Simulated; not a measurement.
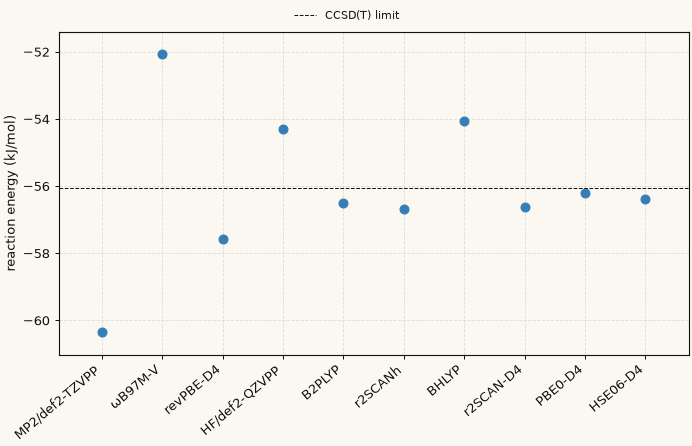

Electronic reaction energy of C₂H₇BS (CCBS) + BH₃S (BS) → B₂H₄S₂ (BSBS) + C₂H₆ (CC) (SMILES in brackets) at several levels (functionals in def2-TZVPP unless a basis is named), isolated molecules at PBE0-D4 triple-zeta geometries, minima by their frequencies, no zero-point or thermal terms. The line is frozen-core CCSD(T) at the basis limit (MP2 extrapolated from triple and quadruple zeta, plus CCSD(T) less MP2 in a smaller set). B2PLYP holds a correlation term that converges slowly with the basis, so part of the distance to the limit is basis error. No dispersion term is added to B2PLYP, r2SCANh and BHLYP. The distance of MP2/def2-TZVPP to the limit includes basis error.

> Which level comes closest to the line (CCSD(T) limit), and which misses most?

Closest PBE0-D4 (−56.2 kJ/mol), against −56.1 kJ/mol; farthest MP2/def2-TZVPP (−60.4 kJ/mol).

> What do zero-point energy and temperature add?

Zero-point change 5.9 kJ/mol; at 298.15 K and 1 bar the CCSD(T) limit plus thermal terms gives an enthalpy of reaction of −49.9 and a free energy of −44.2 kJ/mol (harmonic PBE0-D4 modes, ideal gas).

Caveats: one conformer of each flexible molecule.
